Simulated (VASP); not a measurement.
**Single-point calculation of Mg2Sn**

The run: single-point calculation of Mg2Sn (R-3m, 3 atoms in the cell). Method and program: DFT, plane waves, PAW, settings varied from a PBE run (VASP 6.6.1).

The structure was built on a prototype by a generator. The geometry comes from this level: r2SCAN (a point of a series of strains).

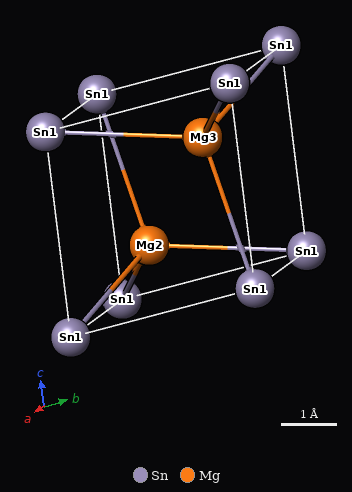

**Figure 1.** The structure (ball-and-stick view of the cell of the calculation, seen slightly off an axis; atoms are numbered from 1 in the order of the input). An atom can appear more than once, as a periodic image. Near neighbours in the periodic cell (some may lie outside the picture): Sn has 8 Mg at 2.92 to 2.95 Å; Mg has 4 Sn at 2.92 to 2.95 Å.

INCAR:
```
ENCUT = 520.000000
SIGMA = 0.020000
EDIFF = 1.00e-07
GGA = PE
PREC = Accurate
IBRION = -1
ISIF = 2
ISMEAR = -1
NBANDS = 16
NSW = 0
LASPH = .TRUE.
LCHARG = .FALSE.
LWAVE = .FALSE.
LREAL = .FALSE.
ISPIN = 2
MAGMOM = -1 -1 1
NELM = 88
```

KPOINTS:
```
KPOINTS created by Atomic Simulation Environment
0
Gamma
6 6 6
0 0 0
```

POSCAR:
```
Sn Mg
 1.0000000000000000
    -0.0329950527000000    3.3807395821999999    3.3807395821999999
     3.3807395821999999   -0.0329950527000000    3.3807395821999999
     3.3807395821999999    3.3807395821999999   -0.0329950527000000
 Sn  Mg
   1   2
Cartesian
 -0.0000000000000000 -0.0000000000000000  0.0000000000000000
  1.6868560900709983  1.6868560900709983  1.6868560900709981
  5.0416280216290019  5.0416280216290028  5.0416280216290028
```

Hardware: 1 CPU thread, shared host.

Launched with:
```bash
mpirun -np 1 vasp_std
```

OSZICAR:
```
N       E                     dE             d eps       ncg     rms          rms(c)
DAV:   1     0.960663854596E+02    0.96066E+02   -0.80076E+03  2056   0.112E+03
DAV:   2     0.498025619473E+00   -0.95568E+02   -0.92861E+02  2192   0.301E+02
DAV:   3    -0.721836332817E+01   -0.77164E+01   -0.76829E+01  2712   0.753E+01
DAV:   4    -0.741848327560E+01   -0.20012E+00   -0.20009E+00  2400   0.131E+01
DAV:   5    -0.742711981167E+01   -0.86365E-02   -0.86365E-02  2960   0.249E+00    0.605E+00
DAV:   6    -0.743828997901E+01   -0.11170E-01   -0.50840E-01  2488   0.391E+00    0.258E+00
DAV:   7    -0.741473239732E+01    0.23558E-01   -0.15742E-01  2432   0.259E+00    0.142E+00
DAV:   8    -0.740341656937E+01    0.11316E-01   -0.40234E-02  2624   0.159E+00    0.512E-01
DAV:   9    -0.740419372674E+01   -0.77716E-03   -0.47176E-03  2376   0.541E-01    0.275E-01
DAV:  10    -0.740438294352E+01   -0.18922E-03   -0.10203E-03  2440   0.273E-01    0.698E-02
DAV:  11    -0.740450902100E+01   -0.12608E-03   -0.32479E-04  2176   0.144E-01    0.216E-02
DAV:  12    -0.740452330293E+01   -0.14282E-04   -0.46360E-05  2424   0.668E-02    0.969E-03
DAV:  13    -0.740452634025E+01   -0.30373E-05   -0.72760E-06  2184   0.230E-02    0.676E-03
DAV:  14    -0.740452577743E+01    0.56282E-06   -0.38887E-06  2128   0.110E-02    0.380E-03
DAV:  15    -0.740452573509E+01    0.42336E-07   -0.33804E-07  2560   0.338E-03
   1 F= -.74045257E+01 E0= -.74044879E+01  d E =-.755937E-04  mag=    -0.0000
```

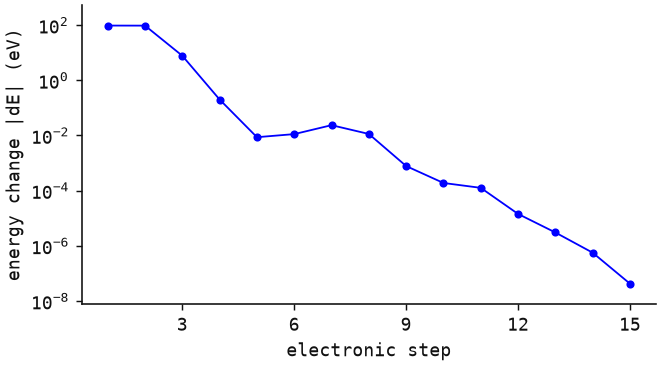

**Figure 2.** Convergence of the self-consistent field: energy change |dE| against the electronic step. It takes 15 electronic steps. The density is held fixed in the first few steps, and dE rises again when its update begins.

Parts of OUTCAR:
```
k-points           NKPTS =     32   k-points in BZ     NKDIM =     32   number of bands    NBANDS=     16

   NELECT =      18.0000    total number of electrons

   dimension x,y,z NGX =    36 NGY =   36 NGZ =   36
   dimension x,y,z NGXF=    72 NGYF=   72 NGZF=   72

  energy-cutoff  :      520.00
  volume of cell :       78.41
      direct lattice vectors                 reciprocal lattice vectors
    -0.032995053  3.380739582  3.380739582    -0.145748911  0.147185399  0.147185399
     3.380739582 -0.032995053  3.380739582     0.147185399 -0.145748911  0.147185399
     3.380739582  3.380739582 -0.032995053     0.147185399  0.147185399 -0.145748911

 k-points in reciprocal lattice and weights: KPOINTS created by Atomic Simulation Env
   0.00000000  0.00000000  0.00000000       0.005
   0.16666667  0.00000000  0.00000000       0.028
   0.33333333  0.00000000  0.00000000       0.028
   0.50000000  0.00000000 -0.00000000       0.014
   0.16666667  0.16666667  0.00000000       0.028
   0.33333333  0.16666667 -0.00000000       0.056
   0.50000000  0.16666667  0.00000000       0.056
  -0.33333333  0.16666667 -0.00000000       0.056
  -0.16666667  0.16666667  0.00000000       0.028
   0.33333333  0.33333333 -0.00000000       0.028
   0.50000000  0.33333333  0.00000000       0.056
  -0.33333333  0.33333333  0.00000000       0.028
   0.50000000  0.50000000  0.00000000       0.014
   0.16666667  0.16666667  0.16666667       0.009
   0.33333333  0.16666667  0.16666667       0.028
   0.50000000  0.16666667  0.16666667       0.028
  -0.33333333  0.16666667  0.16666667       0.028
  -0.16666667  0.16666667  0.16666667       0.028
   0.33333333  0.33333333  0.16666667       0.028
   0.50000000  0.33333333  0.16666667       0.056
  -0.33333333  0.33333333  0.16666667       0.056
  -0.16666667  0.33333333  0.16666667       0.056
   0.50000000  0.50000000  0.16666667       0.028
  -0.33333333  0.50000000  0.16666667       0.056
  -0.16666667  0.50000000  0.16666667       0.028
  -0.33333333 -0.33333333  0.16666667       0.028
   0.33333333  0.33333333  0.33333333       0.009
   0.50000000  0.33333333  0.33333333       0.028
  -0.33333333  0.33333333  0.33333333       0.028
   0.50000000  0.50000000  0.33333333       0.028
  -0.33333333  0.50000000  0.33333333       0.028
   0.50000000  0.50000000  0.50000000       0.005

 E-fermi :   4.0756

 k-point     1 :       0.0000    0.0000    0.0000
  band No.  band energies     occupation
      1     -16.7801      1.00000
      2     -16.7801      1.00000
      3     -16.7795      1.00000
      4     -16.7429      1.00000
      5     -16.7429      1.00000
      6      -4.8597      1.00000
      7       4.1549      0.01864
      8       4.1549      0.01864
      9       4.2383      0.00029
     10       5.5006      0.00000
     11       6.2517      0.00000
     12       6.2517      0.00000
     13       6.4219      0.00000
     14       8.1083      0.00000
     15       9.6072      0.00000
     16       9.6072      0.00000

 k-point     2 :       0.1667    0.0000    0.0000
  band No.  band energies     occupation
      1     -16.7799      1.00000
      2     -16.7793      1.00000
      3     -16.7788      1.00000
      4     -16.7429      1.00000
      5     -16.7427      1.00000
      6      -4.6421      1.00000
      7       2.3124      1.00000
      8       3.8654      0.99997
      9       3.9295      0.99933
     10       5.5109      0.00000
     11       6.6862      0.00000
     12       6.7912      0.00000
     13       7.5230      0.00000
     14       8.5383      0.00000
     15       8.6033      0.00000
     16       9.0563      0.00000

 k-point     3 :       0.3333    0.0000    0.0000
  band No.  band energies     occupation
      1     -16.7796      1.00000
      2     -16.7778      1.00000
      3     -16.7773      1.00000
      4     -16.7428      1.00000
      5     -16.7423      1.00000
      6      -4.0686      1.00000
      7       0.3272      1.00000
      8       3.4928      1.00000
      9       3.5406      1.00000
     10       4.9947      0.00000
     11       6.6144      0.00000
     12       6.6628      0.00000
     13       8.4313      0.00000
     14       9.2663      0.00000
     15       9.3694      0.00000
     16       9.7461      0.00000

 k-point     4 :       0.5000    0.0000   -0.0000
  band No.  band energies     occupation
      1     -16.7794      1.00000
      2     -16.7770      1.00000
      3     -16.7766      1.00000
      4     -16.7427      1.00000
      5     -16.7421      1.00000
      6      -3.6321      1.00000
      7      -0.5977      1.00000
      8       3.3552      1.00000
      9       3.3957      1.00000
     10       4.8164      0.00000
     11       6.3843      0.00000
     12       6.4329      0.00000
     13       8.1296      0.00000
     14      10.8925      0.00000
     15      11.0496      0.00000
     16      11.6256      0.00000

 k-point     5 :       0.1667    0.1667    0.0000
  band No.  band energies     occupation
      1     -16.7807      1.00000
      2     -16.7785      1.00000
      3     -16.7781      1.00000
      4     -16.7433      1.00000
      5     -16.7421      1.00000
      6      -4.5662      1.00000
      7       2.5466      1.00000
      8       3.2877      1.00000
      9       3.3632      1.00000
     10       5.3016      0.00000
     11       6.5901      0.00000
     12       7.5658      0.00000
     13       7.6089      0.00000
     14       7.9565      0.00000
     15       9.6993      0.00000
     16       9.9086      0.00000

 [... the levels of 26 k-points are left out ...]

 k-point    32 :       0.5000    0.5000    0.5000
  band No.  band energies     occupation
      1     -16.7790      1.00000
      2     -16.7771      1.00000
      3     -16.7771      1.00000
      4     -16.7420      1.00000
      5     -16.7420      1.00000
      6      -3.5838      1.00000
      7      -0.5529      1.00000
      8       3.3061      1.00000
      9       3.3061      1.00000
     10       4.6867      0.00000
     11       6.3118      0.00000
     12       6.3118      0.00000
     13       8.0087      0.00000
     14      11.0753      0.00000
     15      11.0753      0.00000
     16      11.6126      0.00000

  Total        0.1199293      0.1199293      0.1199293      0.1470175      0.1470175      0.1470175
  in kB        2.4505253      2.4505253      2.4505253      3.0040196      3.0040196      3.0040196
  external PRESSURE =       2.4505253 kB  Pullay stress =       0.0000000 kB

 POSITION                                       TOTAL-FORCE (eV/Angst)
 -----------------------------------------------------------------------------------
      0.00000      0.00000      0.00000        -0.000000     -0.000000     -0.000000
      1.68686      1.68686      1.68686         0.003724      0.003724      0.003724
      5.04163      5.04163      5.04163        -0.003724     -0.003724     -0.003724
 -----------------------------------------------------------------------------------
    total drift:                               -0.000000     -0.000000     -0.000000

  FREE ENERGIE OF THE ION-ELECTRON SYSTEM (eV)
  ---------------------------------------------------
  free  energy   TOTEN  =        -7.4045257351 eV

  energy  without entropy=       -7.4044501414  energy(sigma->0) =       -7.40448794
```

Key numbers:

| quantity | value |
| --- | --- |
| outcome | converged |
| space group (tolerance 0.01 Å) | R-3m (166) |
| electrons treated | 18 |
| free energy | −7.4045 eV |
| Fermi energy | 4.076 eV |
| pressure | 0.25 GPa |
| largest force (length of the vector) | 0.006 eV/Å |
| wall time | 68 s |
| peak memory | 0.27 GiB |

Notes:

Settings chosen away from the usual ones: ISPIN = 2; MAGMOM = -1 -1 1; NELM = 88.

Hardware: one MPI rank of Intel Xeon Platinum 8488C. The machine was shared with other jobs.
